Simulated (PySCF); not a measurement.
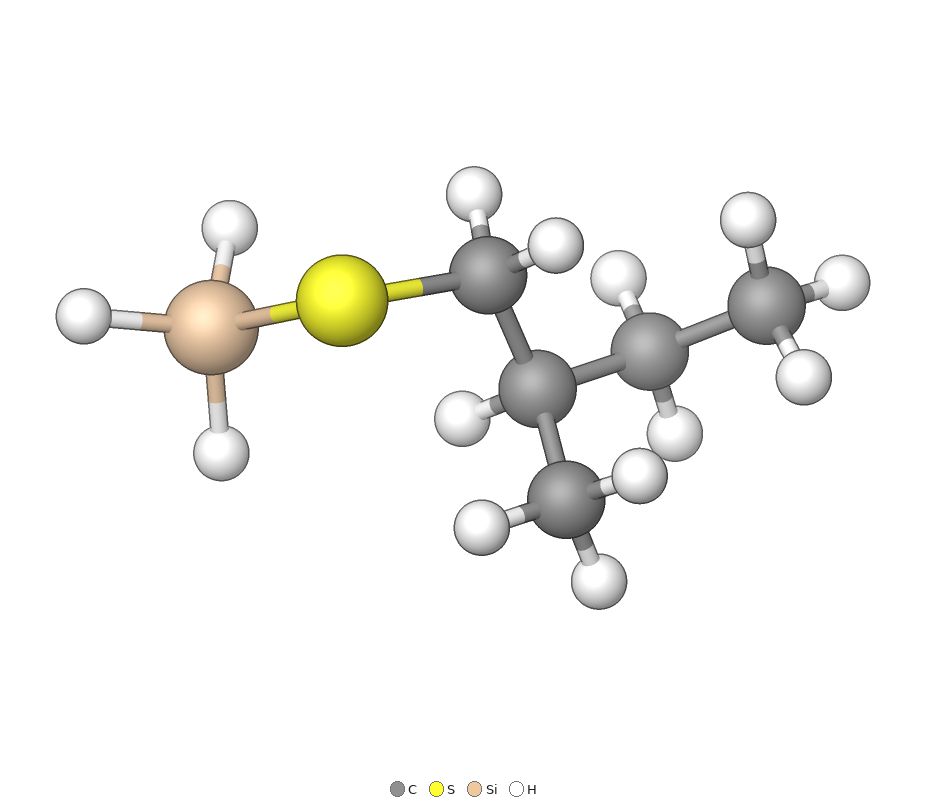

Rendered structure (ball-and-stick style). Every bond is drawn as one stick, whatever its order.

The computed structure is the end point of a PBE0-D3(BJ)/def2-SVP optimisation. No frequency run is at hand to confirm it as a minimum.

Identify the structure.

The molecule is C₅H₁₄SSi. As SMILES it reads `CC[C@@H](C)CS[SiH3]`. It has no ring. Among its groups: Si–H bond. This geometry has C1 symmetry. Coordination: 5 C tetrahedral; 1 S bent; 1 Si tetrahedral.

The parts below concern this one geometry. Atoms keep their numbers from picture to picture.

Bond orders

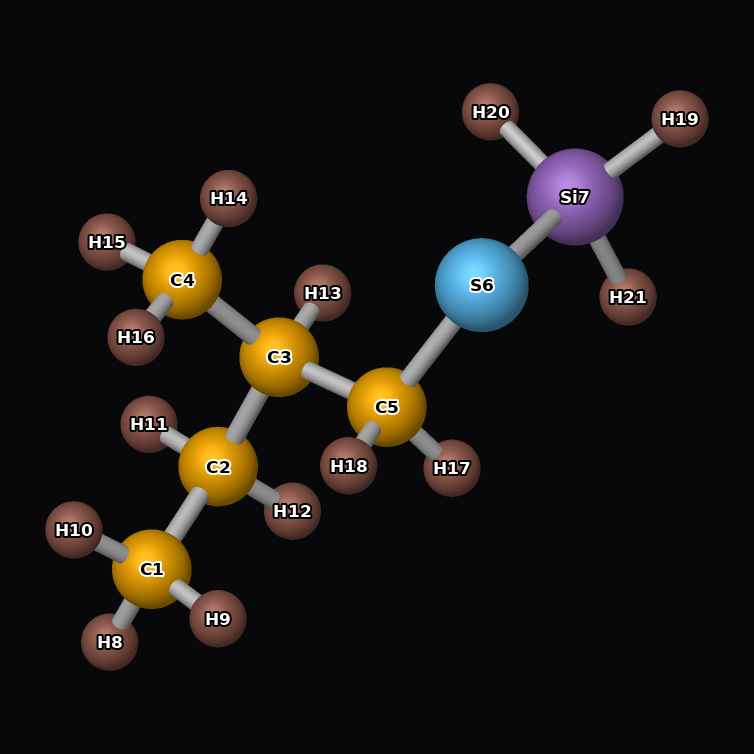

The thickness of each stick grows with its Mayer bond order. No frequency run is at hand to confirm it as a minimum. Computed with PBE0/pcSseg-1 in dichloromethane (IEF-PCM) (PySCF 2.14.0).

List the Mayer bond orders of C1–C2, C2–C3, C3–C4, C3–C5, C5–S6, S6–Si7 (bonds between heavy atoms, one of each equivalent set).

```
  bond  Mayer order  length (Å)
 C1–C2         1.05       1.522
 C2–C3         1.04       1.536
 C3–C4         1.02       1.523
 C3–C5         0.97       1.527
 C5–S6         0.99       1.833
S6–Si7         0.96       2.140
```

NMR shielding

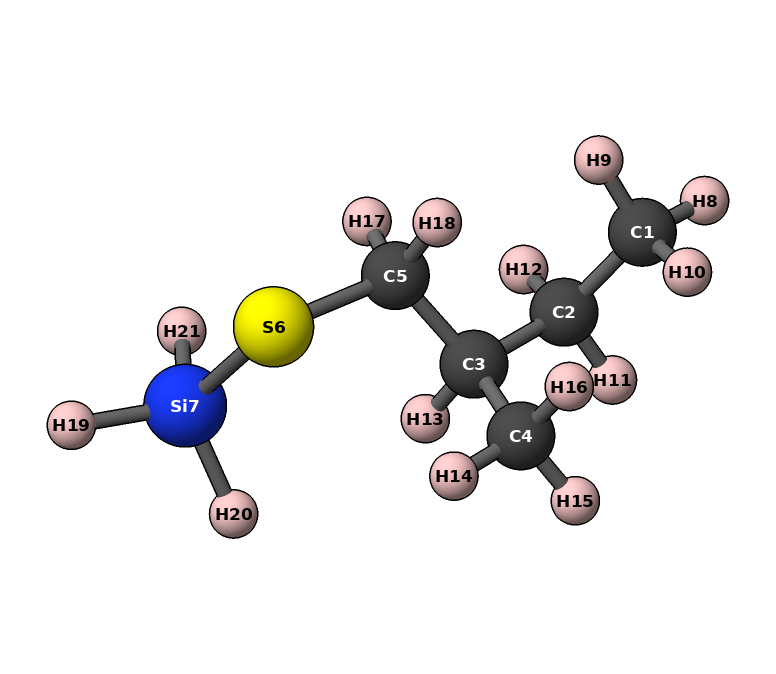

No frequency run is at hand to confirm it as a minimum. Properties computed with GIAO PBE0/pcSseg-1 NMR shielding, non-relativistic, IEF-PCM tetrahydrofuran (PySCF 2.14.0). Principal shieldings σ11 ≤ σ22 ≤ σ33, span Ω = σ33 − σ11, skew κ = 3(σiso − σ22)/Ω.

Give the shielding tensors of the S atoms.

```json
{"atom": "S6", "σ11": "580.9", "σ22": "619.2", "σ33": "888.2", "σiso": "696.1", "Ω": "307.2", "κ": "0.75"}
```

Shieldings and span in ppm.

Dipole moment

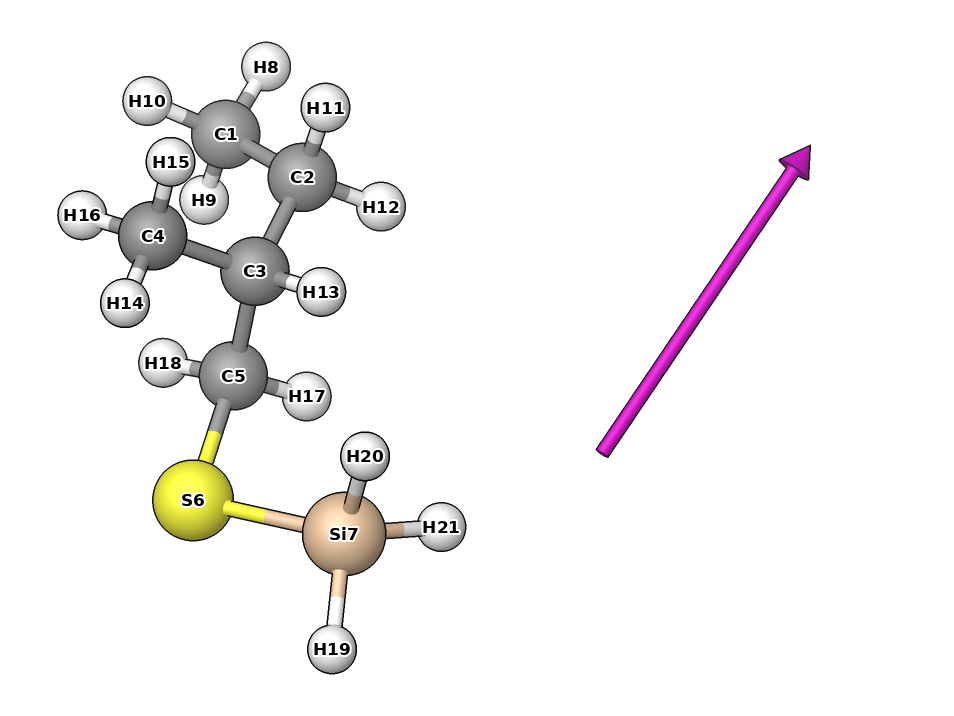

The arrow beside the molecule shows the direction of the dipole moment, from the negative to the positive end (its length means nothing). No frequency run is at hand to confirm it as a minimum. Properties computed with WP04/pcSseg-1, gas phase (PySCF 2.14.0).

**Estimate the dipole moment.**

1.73 D; it points from the side of H19 to the side of H8 (the outermost atoms at the two ends).

Wall time of the runs with 21 atoms in the input: WP04/pcSseg-1 NMR shielding, 84 s; PBE0/pcSseg-1 NMR shielding (2 runs), 88 to 92 s each; PBE0-D3(BJ)/def2-SVP geometry optimisation, 6 min. They ran on one thread of Intel Xeon at 2.5 GHz. Each time covers all that its run computed. The hosts were shared with other jobs.
